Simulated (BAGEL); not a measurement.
# HF/6-31G(d) (density fitting with qzvpp-jkfit, spherical functions) run of BHF2 (SMILES FBF)

What is the electronic atomisation energy of BHF2 at HF/6-31G* (density fitting with qzvpp-jkfit, spherical functions)? 

The calculation is run with BAGEL 1.2.2.

17 further runs of the same task are left out: 17 set aside as unsound or not needed.

## (1) The molecule

BHF2: 4 atoms, total charge 0, spin state singlet. SMILES: `FBF`. The shape is that of a PBE0-D4/def2-TZVP optimisation.

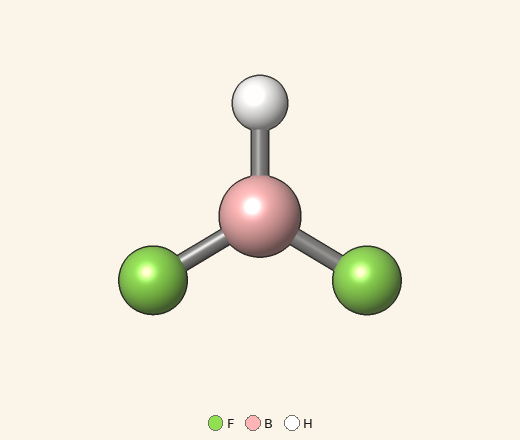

The structure, seen from a chosen angle (fluorine green, boron pink, hydrogen white).

## (2) A single-point energy at HF/6-31G(d) (density fitting with qzvpp-jkfit, spherical functions)

Input file input.json:

```json
{ "bagel" : [

{
  "title" : "molecule",
  "basis" : "6-31gs.json",
  "df_basis" : "qzvpp-jkfit",
  "angstrom" : true,
  "geometry" : [
    { "atom" : "F", "xyz" : [       1.154300,       0.456900,      -0.361900 ] },
    { "atom" : "B", "xyz" : [      -0.001900,      -0.031000,       0.025200 ] },
    { "atom" : "F", "xyz" : [      -1.095400,       0.528700,      -0.438900 ] },
    { "atom" : "H", "xyz" : [      -0.057000,      -0.954600,       0.775600 ] }
  ]
},

{
  "title" : "hf",
  "charge" : 0
},

{
  "title" : "print",
  "file" : "orbitals.molden",
  "orbitals" : true
}

]}
```

The basis set 6-31G* is read from a file made from the Basis Set Exchange's data (not shown).

Launch:

```sh
$ BAGEL_NUM_THREADS=1 BAGEL input.json > input.out
```

What it wrote:

```text
* using 1 threads per process

  ===============================================================
  ===============================================================

  *** Geometry ***

  { "atom" : "F", "xyz" : [      2.181311,      0.863416,     -0.683892 ] },
  { "atom" : "B", "xyz" : [     -0.003590,     -0.058582,      0.047621 ] },
  { "atom" : "F", "xyz" : [     -2.070006,      0.999098,     -0.829401 ] },
  { "atom" : "H", "xyz" : [     -0.107714,     -1.803933,      1.465672 ] },

  Number of auxiliary basis functions:      247

  Since a DF basis is specified, we compute 2- and 3-index integrals:
    o Being stored without compression. Storage requirement is 0.004 GB

  Number of basis functions:       44
  Number of electrons      :       24

    * METHOD: MOLECULE                             0.04

  *** RHF ***

  === Nuclear Repulsion ===
    61.8885547595

      * DIIS with orbital gradients will be used.

  === RHF iteration (6-31gs.json) ===
      0       -224.09740471          0.03466823           0.01
      1       -224.20545403          0.02135472           0.01
      2       -224.25794564          0.00176790           0.01
      3       -224.25854743          0.00018363           0.01
      4       -224.25855543          0.00003311           0.01
      5       -224.25855570          0.00000930           0.00
      6       -224.25855573          0.00000187           0.00
      7       -224.25855573          0.00000017           0.00
      8       -224.25855573          0.00000008           0.00
      9       -224.25855573          0.00000002           0.00
     10       -224.25855573          0.00000000           0.00
    * SCF iteration converged.

    * Permanent dipole moment:
           (    0.018524,     0.306119,    -0.248748) a.u.

    * METHOD: HF                                   0.10

    * METHOD: PRINT                                0.00

  ===============================================================
```

Run time: 0.46 s. Hardware: 1 thread of Intel Xeon 6975P-C (Granite Rapids), shared host; peak memory 0.078 GiB.

## (3) The B atom

Input file input.json:

```json
{ "bagel" : [

{
  "title" : "molecule",
  "basis" : "6-31gs.json",
  "df_basis" : "qzvpp-jkfit",
  "angstrom" : true,
  "geometry" : [
    { "atom" : "B", "xyz" : [       0.000000,       0.000000,       0.000000 ] }
  ]
},

{
  "title" : "uhf",
  "nopen" : 1
},

{
  "title" : "print",
  "file" : "orbitals.molden",
  "orbitals" : true
}

]}
```

The basis set 6-31G* is read from a file made from the Basis Set Exchange's data (not shown).

Run the same way, it converges to -24.52197 Eh (log not shown).

## (4) The F atom at the same level

Input file calc.json:

```json
{ "bagel" : [

{
  "title" : "molecule",
  "basis" : "6-31gs.json",
  "df_basis" : "qzvpp-jkfit",
  "angstrom" : true,
  "geometry" : [
    { "atom" : "F", "xyz" : [    0.000000,    0.000000,    0.000000 ] }
  ]
},
{ "title" : "uhf", "nopen" : 1 },
{ "title" : "print", "file" : "orbitals.molden", "orbitals" : true }

]}
```

The basis set 6-31G* is read from a file made from the Basis Set Exchange's data (not shown).

Run the same way, it converges to -99.36340 Eh (log not shown).

## (5) The H atom, same level

Input file job.json:

```json
{ "bagel": [

{
  "title": "molecule",
  "basis": "6-31gs.json",
  "df_basis": "qzvpp-jkfit",
  "angstrom": true,
  "geometry": [
    { "atom": "H", "xyz": [    0.000000,    0.000000,    0.000000 ] }
  ]
},
{ "title": "uhf", "nopen": 1 },
{ "title": "print", "file": "orbitals.molden", "orbitals": true }

]}
```

The basis set 6-31G* is read from a file made from the Basis Set Exchange's data (not shown).

Run the same way, it converges to -0.49823 Eh (log not shown).

## (6) What came out

At HF/6-31G* (density fitting with qzvpp-jkfit, spherical functions):

```
                     quantity          value
       molecule: total energy  -224.25856 Eh
      molecule: dipole moment         1.00 D
        molecule: HOMO energy      -15.05 eV
        molecule: LUMO energy        4.32 eV
      molecule: HOMO–LUMO gap       19.37 eV
         B atom: total energy   -24.52197 Eh
        B atom: dipole moment         0.00 D
                 B atom: ⟨S²⟩          0.754
         F atom: total energy   -99.36340 Eh
        F atom: dipole moment         0.00 D
                 F atom: ⟨S²⟩          0.753
         H atom: total energy    -0.49823 Eh
        H atom: dipole moment         0.00 D
                 H atom: ⟨S²⟩          0.750
electronic atomisation energy      13.920 eV
```

**Reading.** Taking the molecule apart into free atoms costs 13.92 eV (1343 kJ/mol), before zero-point energy and without spin-orbit coupling. Hartree–Fock lacks the correlation of the bonding pairs, which as a rule makes this value much too low; in minimal bases other errors can mask that.
